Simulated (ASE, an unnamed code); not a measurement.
# A ladder of settings on (112) antiphase boundary in ZnCu (432 atoms)

One fixed geometry of (112) antiphase boundary in ZnCu (432 atoms) is solved on a ladder of settings. A setting counts as converged where the r.m.s. difference of forces stays under 1 % of the r.m.s. force.

Method: Kohn-Sham DFT, PBE, PAW (set soft_2), plane waves, in the unnamed code.

**1. The starting structure**

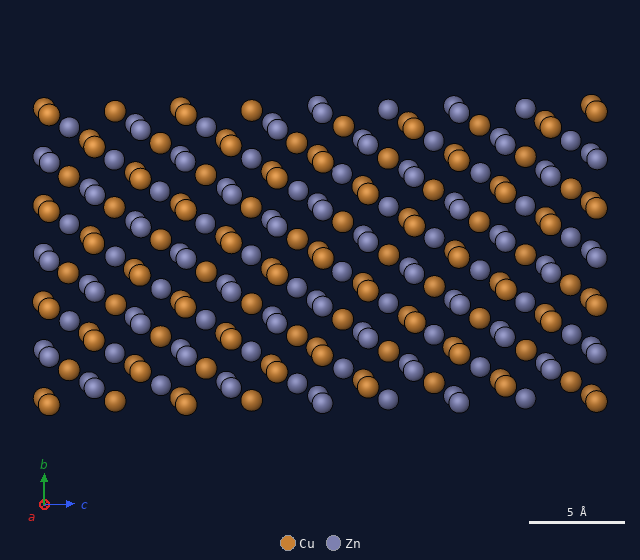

The starting structure, seen in part (copper orange, zinc blue). Drawn is a slice 5 Å thick, seen along the normal of the bc plane.

The cell holds 432 atoms: 216 Cu and 216 Zn. Its edges and angles: a = 12.516 Å, b = 15.329 Å, c = 28.904 Å, α = 90.0°, β = 90.0°, γ = 90.0°. It derives from ZnCu (CsCl-type). CsCl-type ZnCu (a = 2.95 Å); two domains of 2 periods along [112], Cu and Zn exchanged in the upper one; 3 x 3 in-plane cells; not relaxed, displaced by a Gaussian of 0.02 Å. Regions: domain 1, 216 atoms (108 Cu and 108 Zn); domain 2, 216 atoms (108 Zn and 108 Cu).

Limits known from the start: The host structure and its lattice constant were typed by rule, without a check against the phase diagram.

**2. Plane-wave single point**

The first run fixes the reference, at a cutoff of 420 eV.

input.yaml reads:

```yaml
crystal:
  lattice:
    - [12.51579, 0.0, 0.0]
    - [0.0, 15.32865, 0.0]
    - [0.0, 0.0, 28.90398]
  atoms:
    - { symbol: Cu, position: [0.99866, 0.00047, 0.99967] }
    - { symbol: Zn, position: [0.99971, 0.05553, 0.08361] }
    - { symbol: Cu, position: [0.33355, 0.00081, 0.99978] }
    - { symbol: Zn, position: [0.33132, 0.05694, 0.08265] }
    - { symbol: Cu, position: [0.16666, 0.11244, 0.04158] }
    - { symbol: Zn, position: [0.16648, 0.16524, 0.12553] }
    - { symbol: Cu, position: [0.16874, 0.00047, 0.12557] }
    - { symbol: Zn, position: [0.16773, 0.05511, 0.20892] }
    - { symbol: Cu, position: [0.00118, 0.33286, 0.99886] }
    - { symbol: Zn, position: [0.99922, 0.38997, 0.08212] }
    - { symbol: Cu, position: [0.00054, 0.22252, 0.08253] }
    - { symbol: Zn, position: [0.99822, 0.27739, 0.16635] }
    - { symbol: Cu, position: [0.0009, 0.11061, 0.16715] }
    - { symbol: Zn, position: [0.99836, 0.16874, 0.24961] }
    - { symbol: Cu, position: [0.9975, 0.99895, 0.24974] }
    - { symbol: Zn, position: [0.99978, 0.0567, 0.33279] }
    - { symbol: Cu, position: [0.66508, 0.99957, 0.00064] }
    - { symbol: Zn, position: [0.67012, 0.05423, 0.08321] }
    - { symbol: Cu, position: [0.49983, 0.10903, 0.04131] }
    - { symbol: Zn, position: [0.49925, 0.16564, 0.12472] }
    - { symbol: Cu, position: [0.49874, 0.00043, 0.12542] }
    - { symbol: Zn, position: [0.4984, 0.05433, 0.20931] }
    - { symbol: Cu, position: [0.33417, 0.33201, 0.99991] }
    - { symbol: Zn, position: [0.33502, 0.38939, 0.08349] }
    - { symbol: Cu, position: [0.33278, 0.22168, 0.08194] }
    - { symbol: Zn, position: [0.33243, 0.27708, 0.16713] }
    - { symbol: Cu, position: [0.33669, 0.11308, 0.167] }
    - { symbol: Zn, position: [0.33269, 0.16555, 0.25169] }
    - { symbol: Cu, position: [0.3308, 0.99895, 0.2502] }
    - { symbol: Zn, position: [0.33372, 0.05529, 0.33238] }
    - { symbol: Cu, position: [0.17064, 0.44258, 0.04104] }
    - { symbol: Zn, position: [0.16442, 0.49789, 0.12564] }
    [... 394 atom lines left out ...]
    - { symbol: Zn, position: [0.6681, 0.77571, 0.91654] }
    - { symbol: Cu, position: [0.6672, 0.8318, 0.5008] }
    - { symbol: Zn, position: [0.49992, 0.88887, 0.95767] }
    - { symbol: Cu, position: [0.50157, 0.94362, 0.54302] }
    - { symbol: Zn, position: [0.83258, 0.88993, 0.95808] }
    - { symbol: Cu, position: [0.8323, 0.94239, 0.54132] }
kpoints:
  mp_grid: { grid: [2, 1, 1] }
hamiltonian:
  xc: pbe
scf:
  occupations: { method: methfessel_paxton, width: 0.15 }
output:
  forces: true
  stress: true
  populations: intrinsic
  dos:
    method: { smearing: { sigma: 0.1 } }
    de: 0.1
    projected: { site_lists: { Cu: [Cu], Zn: [Zn] } }
  eigenvalues: true
  write_density: true
  write_potential: true
  volumetric_format: npy
  elf: true
```

Run with:

```sh
$ dft run input.yaml --threads 32 --pin off --max-ram 143360MiB --backend cuda --events-out ev --progress --plain --runs-dir out
```

Numbers of over 12 decimals in the logs are rounded to 6 here.

Log:

```text
Engine: dft, aarch64-unknown-linux-gnu
Pseudopotentials: kind: paw
Pseudopotential: Cu, paw, valence charge 19, recommended cutoff 420 eV (normal), Cu.paw
Pseudopotential: Zn, paw, valence charge 12, recommended cutoff 420 eV (normal), Zn.paw
[... 5 lines on functional and potentials left out ...]
device memory: the entry about to start is reckoned to put 164.7 GiB on a device that reports 182.5 GiB free
GPU FFT provider: cuFFT
GPU libraries: cuBLAS 13.8.1, cuFFT 12.4.0, cuSOLVER 12.3.2
GPU matrix products: emulated (plane waves: as basis.precision tells), large ones in fixed point in workspaces of 1.00 GiB
Crystal: 432 atoms, lattice volume = 5545.233 Å³
Basis set: ecut = 420 eV, 108339 PW (Γ), exchange–correlation on 180×216×400 points (8 copies of the dense FFT grid, shifted against one another)
Bands: 4018, of which v1, the nominal top of the filled ones, is band 3348 counted from 1 (3347 counted from 0)
Symmetry: 1 space group operations
Space group: P1 (ITA 1), of the structure as read, at distance tolerance 1.8e-4 Å
k-points: 2
[... 5 lines on functional and potentials left out ...]
Initial density: superposition of atomic densities (neutral atoms: chi_scale 0, normalization atom), corrected by the library's trained network
Initial wavefunctions: pseudopotential atomic-orbital guess
GPU buffer pool allocated for 1944000 grid points (all kernels)
GPU transforms: local potential and band sums: pruned to the plane-wave sphere, on 90×108×200
Functional: x = pbe(κ = 0.804, μ = 0.219515), c = pbe(β = 0.066725)
SCF iter   1: F=—  HF=-2147987.854000 eV  |F-HF|=—  |Δ(HF+E_count)|=         —  Δρ=2.88e-3  dr2=5.02e-1  ethr=1.77e-3  ⟨swp⟩=5.0  Hψ=29866  notcnv=0  defer=131
preconditioner: auto → Resta (q_TF=auto, 2.815 Å⁻¹)  ε∞=12.2  [insulator: Δε(μ)=0.103 eV  Ē_g=10.512 eV  σ=0.150 eV  W_gap=0.54  n_scr=2082 (ndim 8)  ℏωp=35.1 eV  f_vac=0.000  D(μ)=100.82/eV (n_scr^D=570)  ε∞_Penn≈12.2]
SCF iter   2: F=—  HF=-2147987.819780 eV  |F-HF|=—  |Δ(HF+E_count)|=   3.42e-2  S|Δr|=    0.00e0  Δρ=7.42e-4  dr2=5.93e-2  ethr=7.50e-6  ⟨swp⟩=2.0  Hψ=15831  notcnv=0  defer=133
SCF iter   3: F=—  HF=-2147987.859971 eV  |F-HF|=—  |Δ(HF+E_count)|=   4.02e-2  S|Δr|=    0.00e0  Δρ=5.85e-4  dr2=1.90e-2  ethr=8.85e-7  ⟨swp⟩=2.0  Hψ=9202  notcnv=0  defer=133
SCF iter   4: F=—  HF=-2147987.900535 eV  |F-HF|=—  |Δ(HF+E_count)|=   4.06e-2  S|Δr|=    0.00e0  Δρ=1.11e-4  dr2=7.47e-4  ethr=2.84e-7  ⟨swp⟩=2.0  Hψ=9333  notcnv=0  defer=133
SCF iter   5: F=—  HF=-2147987.880123 eV  |F-HF|=—  |Δ(HF+E_count)|=   2.04e-2  S|Δr|=    0.00e0  Δρ=7.70e-5  dr2=2.91e-4  ethr=1.12e-8  ⟨swp⟩=2.0  Hψ=13418  notcnv=0  defer=133
SCF iter   6: F=—  HF=-2147987.880059 eV  |F-HF|=—  |Δ(HF+E_count)|=   6.44e-5  S|Δr|=    0.00e0  Δρ=3.67e-5  dr2=1.42e-4  ethr=4.35e-9  ⟨swp⟩=2.0  Hψ=13518  notcnv=0  defer=133
SCF iter   7: F=—  HF=-2147987.880048 eV  |F-HF|=—  |Δ(HF+E_count)|=   1.05e-5  S|Δr|=    0.00e0  Δρ=1.68e-5  dr2=2.87e-5  ethr=2.12e-9  ⟨swp⟩=2.0  Hψ=9264  notcnv=0  defer=133
SCF iter   8: F=—  HF=-2147987.880754 eV  |F-HF|=—  |Δ(HF+E_count)|=   7.06e-4  S|Δr|=    0.00e0  Δρ=4.75e-6  dr2=1.12e-6  ethr=4.29e-10  ⟨swp⟩=2.5  Hψ=13499  notcnv=0  defer=133
SCF iter   9: F=—  HF=-2147987.880754 eV  |F-HF|=—  |Δ(HF+E_count)|=   8.99e-8  S|Δr|=    0.00e0  Δρ=2.41e-6  dr2=3.60e-7  ethr=1.68e-11  ⟨swp⟩=2.0  Hψ=11772  notcnv=0  defer=133
SCF iter  10: F=-2147987.880754 eV  HF=-2147987.880754 eV  |F-HF|=6.75e-8  |Δ(HF+E_count)|=   3.63e-8  S|Δr|=    0.00e0  Δρ=9.27e-7  dr2=5.63e-8  ethr=1.49e-12  ⟨swp⟩=16.0  Hψ=74561  notcnv=0
SCF 1 converged in 10 iterations: F = -2147987.880754 eV  dr2 = 5.63e-8
  greatest PAW one-centre occupation: 1.000 electrons in one spin orbital (limit 2), on the Cu atom at site 74 (counted from 0), in its partial waves of l = 0
SCF converged after 10 iterations
Stability not checked: this state was not tested for a lower state beside it, because cold or Methfessel-Paxton smearing, or corrected tetrahedra, fill the levels in a way that the test cannot read (fill_not_monotonic; see scf.lower_state_search)
Free energy (F): -2147987.880754 eV
Harris-Foulkes:  -2147987.880754 eV  (|F-HF|=6.75e-8)
Internal energy: -2147987.875126 eV  (E = F + TS)
E sigma→0 (E₀):  -2147987.879347 eV
Entropy (-TS):   -0.005628 eV (-0.013 meV/atom)
Fermi energy:    14.481775 eV
Step filling:    the computed levels leave a gap of 0.0055 eV = 0.0 smearing widths at the electron count; against every level under it full and every level over it empty, smearing changes F+E_penalty+E_count by +59.969 meV and its σ→0 estimate by +61.376 meV
--- Per-component energies (eV) ---
  E_band       = -69156.281485
  E_kinetic    = 93210.999045
  E_local      = -1256537.399572  (includes V_loc(G=0)·N_el)
  E_nonlocal   = 216274.113706
  E_hartree    = 548455.173699
  E_xc         = -49182.321344
  E_vxc        = -36460.010742  (∫ρ·V_xc dr)
  E_paw        = -753518.718544  (= ΣΔE_a)
  E_vpaw       = -182554.396402  (= ΣTr[D̂ρ^β])
  E_aug_tail   = -0.003581  (compensation charges beyond the density's cutoff)
  E_ewald      = -946689.718534
  E_smearing   = -0.005628  (= −TS)
  E_closure    = -0.000000  (closes the sum)
  Σ components = -2147987.880754   (vs F -2147987.880754, Δ=0.00e0)
--- Forces (eV/Å), atoms counted from 1 ---
[... 432 lines of forces left out ...]
  max |Σ_I F_I| component: 1.21e-5 eV/Å
--- Stress (GPa, compression-positive) ---
        1.949744      -0.003801      -0.002967
       -0.003801       1.734210       0.675352
       -0.002967       0.675352       1.352060
  P = ⅓ Tr σ = 1.6787 GPa (16.787 kbar)
--- Band table (eV) ---
[... left out ...]
--- intrinsic populations: 432 sites ---
  site symbol       q [e]
[... 432 lines, one an atom, left out ...]
  spilling = 0.000718 (of n_electrons = 6696.000000)
```

It took 31 s on 1 × NVIDIA GB200 with 32 threads of Arm Neoverse V2, shared host; peak memory 15 GiB; 1.8 min of CPU time.

That memory is the host's; the program planned up to 165 GiB on the GPU. Forces of this run were stored rounded, and per-atom blocks of the log weren't kept.

Numbers from this run:

* free energy: -2147987.8808 eV
* free energy per atom: -4972.1942 eV/atom
* SCF cycles: 10
* pressure: 1.679 GPa
* r.m.s. force component: 0.1496 eV/Å
* longest force: 0.7615 eV/Å
* Fermi energy: 14.48 eV
* levels partly filled by over 2 per cent: 27
* spilling of the projection: 0.000718

The r.m.s. force component of 0.15 eV/Å and the pressure of 1.7 GPa set the scale for the differences below.

**3. Functional revPBE**

This functional strengthens the gradient correction of exchange, which tends to weaken binding against PBE.

This step: Kohn-Sham DFT, revPBE, PAW (set soft_2), plane waves (unnamed code).

input.yaml, the sections that differ from step 2:

```yaml
hamiltonian:
  xc: revpbe
output:
  forces: true
  stress: true
  populations: intrinsic
  dos:
    method: { smearing: { sigma: 0.08 } }
    de: 0.1
    projected: { site_lists: { Cu: [Cu], Zn: [Zn] } }
  eigenvalues: true
# crystal, kpoints, scf: as in step 2
```

Log:

```text
[...]
GPU FFT provider: cuFFT
GPU libraries: cuBLAS 13.8.1, cuFFT 12.4.0, cuSOLVER 12.3.2
[...]
Crystal: 432 atoms, lattice volume = 5545.233 Å³
Basis set: ecut = 420 eV, 108339 PW (Γ), exchange–correlation on 180×216×400 points (8 copies of the dense FFT grid, shifted against one another)
Bands: 4018, of which v1, the nominal top of the filled ones, is band 3348 counted from 1 (3347 counted from 0)
Symmetry: 1 space group operations
[...]
k-points: 2
[...]
GPU buffer pool allocated for 1944000 grid points (all kernels)
[...]
SCF iter   1: F=—  HF=-2149615.320725 eV  |F-HF|=—  |Δ(HF+E_count)|=         —  Δρ=7.40e-3  dr2=1.92e0  ethr=1.77e-3
[...]
SCF iter  11: F=-2149615.018700 eV  HF=-2149615.018700 eV  |F-HF|=6.89e-8  |Δ(HF+E_count)|=   3.26e-8  S|Δr|=    0.00e0  Δρ=1.07e-6  dr2=6.23e-8  ethr=1.49e-12
SCF 1 converged in 11 iterations: F = -2149615.018700 eV  dr2 = 6.23e-8
[...]
SCF converged after 11 iterations
[...]
Free energy (F): -2149615.018700 eV
[...]
Internal energy: -2149615.026342 eV  (E = F + TS)
E sigma→0 (E₀):  -2149615.020610 eV
Entropy (-TS):   0.007642 eV (0.018 meV/atom)
Fermi energy:    14.588234 eV
[...]
--- Forces (eV/Å), atoms counted from 1 ---
[... 432 lines of forces left out ...]
  max |Σ_I F_I| component: 3.20e-6 eV/Å
--- Stress (GPa, compression-positive) ---
        5.023995      -0.003729      -0.002963
       -0.003729       4.801646       0.673881
       -0.002963       0.673881       4.452416
  P = ⅓ Tr σ = 4.7594 GPa (47.594 kbar)
--- Band table (eV) ---
[... left out ...]
--- intrinsic populations: 432 sites ---
  site symbol       q [e]
[... 432 lines, one an atom, left out ...]
  spilling = 0.000700 (of n_electrons = 6696.000000)
```

The job ended after 29 s (1 × NVIDIA GB200 with 32 threads; peak memory 15 GiB).

That memory is the host's; the program planned up to 165 GiB on the GPU.

Forces differ from the reference by 6.1 meV/Å r.m.s., 4.1 % of their size; the pressure by +3.1 GPa.

**4. Support functions low**

With localised support functions most steps grow linearly with size, though the diagonalisation grows faster unless the density matrix is cut; this run measures error and cost at this size. The level low gives here a grid of 60×72×144 points and a radius of 3.63 Å.

This step: Kohn-Sham DFT, PBE, PAW (set soft_2), localised support functions (low) (unnamed code).

input.yaml, the sections that differ from step 3:

```yaml
hamiltonian:
  xc: pbe
scf:
  occupations: { method: methfessel_paxton, width: 0.15 }
  eigensolver: { kind: { support_functions: { accuracy: low } } }
  mixing: { beta: 0.2 }
  max_iter: 150
output:
  forces: true
  stress: true
  eigenvalues: true
# crystal, kpoints: as in step 3
```

Log:

```text
Warning: scf.eigensolver.kind.support_functions: disabling space-group detection — the functions' gradient is summed over unrotated k-points, so no spatial operation reduces the k-mesh or symmetrises the density; time reversal is kept, so that k and −k are solved as one point where they differ and the mesh holds both, and exact exchange and, on two spinor components, a DFT+U term hold to it where the run has them: [...]
settings of this run that can trade accuracy for cost: scf.eigensolver.kind.support_functions; scf.eigensolver.kind.support_functions.accuracy: low [...]
[...]
GPU FFT provider: cuFFT
GPU libraries: cuBLAS 13.8.1, cuFFT 12.4.0, cuSOLVER 12.3.2
[...]
Crystal: 432 atoms, lattice volume = 5545.233 Å³
Basis set: ecut = 420 eV, 108339 PW (Γ), exchange–correlation on 180×216×400 points (8 copies of the dense FFT grid, shifted against one another)
Bands: 4018, of which v1, the nominal top of the filled ones, is band 3348 counted from 1 (3347 counted from 0)
Symmetry: 1 space group operations
k-points: 2
[...]
GPU buffer pool allocated for 1944000 grid points (all kernels)
Eigensolver: Support functions (low, 60×72×144 points, laid for a spacing of at most 0.228497 Å, radius 3.632366 Å, 2 species' potentials softened for the grid, 1 wholly corrected for its errors in the mean over positions, 2 with the egg-box correction, energy correction by stochastic trace)
[...]
SCF iter   1: F=—  HF=-2147719.618103 eV  |F-HF|=—  |Δ(HF+E_count)|=         —  Δρ=2.01e-1  dr2=1.43e3  ethr=1.00e-1
[...]
SCF iter  22: F=-2147988.745671 eV  HF=-2147988.745677 eV  |F-HF|=6.09e-6  |Δ(HF+E_count)|=   9.42e-3  S|Δr|=    0.00e0  Δρ=6.81e-6  dr2=2.07e-6  ethr=6.95e-11
SCF 1 converged in 22 iterations: F = -2147989.222905 eV  dr2 = 2.07e-6
[...]
SCF converged after 22 iterations
[...]
Free energy (F): -2147989.222905 eV
[...]
Internal energy: -2147989.218561 eV  (E = F + TS)
E sigma→0 (E₀):  -2147989.221819 eV
Entropy (-TS):   -0.004344 eV (-0.010 meV/atom)
Fermi energy:    14.479133 eV
[...]
--- Forces (eV/Å), atoms counted from 1 ---
[... 432 lines of forces left out ...]
  max |Σ_I F_I| component: 4.10e-2 eV/Å
--- Stress (GPa, compression-positive) ---
        1.951439      -0.004273      -0.002417
       -0.004273       1.722138       0.674548
       -0.002417       0.674552       1.345237
  P = ⅓ Tr σ = 1.6729 GPa (16.729 kbar)
--- Band table (eV) ---
[... left out ...]
```

Wall time 41 s (1 × NVIDIA GB200 with 32 threads); peak memory 2.1 GiB; 63 s of CPU time.

That memory is the host's; the program planned up to 24.7 GiB on the GPU.

The program notes that the band table was not solved further than the SCF left it and it switched symmetry off.

Keys that differ from the reference: support_functions.accuracy = "low", scf.max_iter = 150 and scf.mixing.beta = 0.2.

Forces differ from the reference by 0.80 meV/Å r.m.s., 0.54 % of their size, within a tolerance of 1 %; the energy by -3.1 meV/atom.

**5. Γ point alone**

Dropping to Γ tests how far the cell itself samples the zone.

This step: Kohn-Sham DFT, PBE, PAW (set soft_2), plane waves (unnamed code).

input.yaml, the sections that differ from step 4:

```yaml
kpoints:
  mp_grid: { grid: [1, 1, 1] }
scf:
  occupations: { method: methfessel_paxton, width: 0.15 }
output:
  forces: true
  stress: true
  populations: true
  dos:
    method: { smearing: { sigma: 0.15 } }
    de: 0.1
    projected: { site_lists: { Cu: [Cu], Zn: [Zn] } }
  eigenvalues: true
# crystal, hamiltonian: as in step 4
```

Log:

```text
[...]
GPU FFT provider: cuFFT
GPU libraries: cuBLAS 13.8.1, cuFFT 12.4.0, cuSOLVER 12.3.2
[...]
Crystal: 432 atoms, lattice volume = 5545.233 Å³
Basis set: ecut = 420 eV, 108339 PW (Γ), exchange–correlation on 180×216×400 points (8 copies of the dense FFT grid, shifted against one another)
Bands: 4018, of which v1, the nominal top of the filled ones, is band 3348 counted from 1 (3347 counted from 0)
Symmetry: 1 space group operations
[...]
k-points: 1
[...]
GPU buffer pool allocated for 1944000 grid points (all kernels)
[...]
SCF iter   1: F=—  HF=-2147990.598492 eV  |F-HF|=—  |Δ(HF+E_count)|=         —  Δρ=3.78e-3  dr2=7.28e-1  ethr=1.77e-3
[...]
SCF iter  10: F=-2147990.584770 eV  HF=-2147990.584770 eV  |F-HF|=1.11e-7  |Δ(HF+E_count)|=   2.10e-8  S|Δr|=    0.00e0  Δρ=1.40e-6  dr2=7.72e-8  ethr=1.49e-12
SCF 1 converged in 10 iterations: F = -2147990.584770 eV  dr2 = 7.72e-8
[...]
SCF converged after 10 iterations
[...]
Free energy (F): -2147990.584770 eV
[...]
Internal energy: -2147990.560570 eV  (E = F + TS)
E sigma→0 (E₀):  -2147990.578720 eV
Entropy (-TS):   -0.024199 eV (-0.056 meV/atom)
Fermi energy:    14.338964 eV
[...]
--- Forces (eV/Å), atoms counted from 1 ---
[... 432 lines of forces left out ...]
  max |Σ_I F_I| component: 1.90e-5 eV/Å
--- Stress (GPa, compression-positive) ---
        1.681780      -0.002424      -0.003353
       -0.002424       2.062261       1.045521
       -0.003353       1.045521       1.572090
  P = ⅓ Tr σ = 1.7720 GPa (17.720 kbar)
--- Band table (eV) ---
[... left out ...]
--- Löwdin populations: 432 sites ---
  site symbol       q [e]
[... 432 lines, one an atom, left out ...]
  spilling = 0.022587 (of n_electrons = 6696.000000)
```

Elapsed: 14 s, on 1 × NVIDIA GB200 with 32 threads; peak memory 4.8 GiB; 39 s of CPU time.

That memory is the host's; the program planned up to 44.9 GiB on the GPU.

Forces differ from the reference by 13 meV/Å r.m.s., 8.5 % of their size, far over a tolerance of 1 %; the energy by -6.3 meV/atom and the pressure by +0.093 GPa. The setting is coarser than the default on purpose.

**6. All settings compared**

Each row is set against the plane-wave reference (Kohn-Sham DFT, PBE, PAW (set soft_2), plane waves; r.m.s. force component 0.150 eV/Å). Energies are set beside the reference only for runs with its functional, potentials and electron count. Times are for 1 × NVIDIA GB200 with 32 threads of Arm Neoverse V2, shared host. The reference's time includes the DOS, ELF and grids, which some other runs skip.

```tsv
run	Δ force, r.m.s. (meV/Å)	share of r.m.s. force (%)	Δ energy (meV/atom)	Δ pressure (GPa)	cycles	time	host memory (GiB)	planned on the GPU (GiB)
reference	-	-	-	-	10	31 s	15	165
functional revPBE	6.10	4.07	-	3.08	11	29 s	15	165
support functions low	0.802	0.536	-3.11	-0.0057	22	41 s	2.1	25
Γ point alone	12.7	8.51	-6.26	0.0934	10	14 s	4.8	45
```

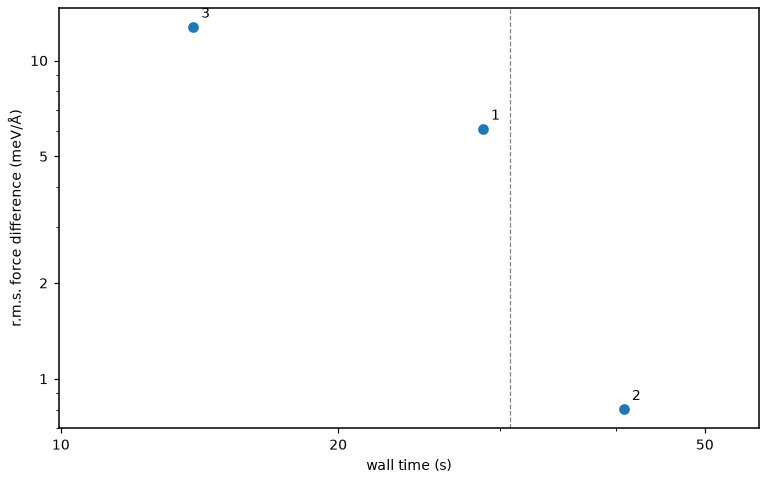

Force difference from the reference against wall time; the dashed line marks the reference's time. Points: 1 functional revPBE; 2 support functions low; 3 Γ point alone.

(Part 1 of 2 ends here.)

[Logs are printed without paths, hosts, clocks, repeated set-up lines and the standing remarks that a program may print on its own settings, such as how far it seeks lower states.]

[Hosts, paths, dates, database ids (printed as entryN), source tags and the programs' standing remarks are cut or masked in the printed files.]
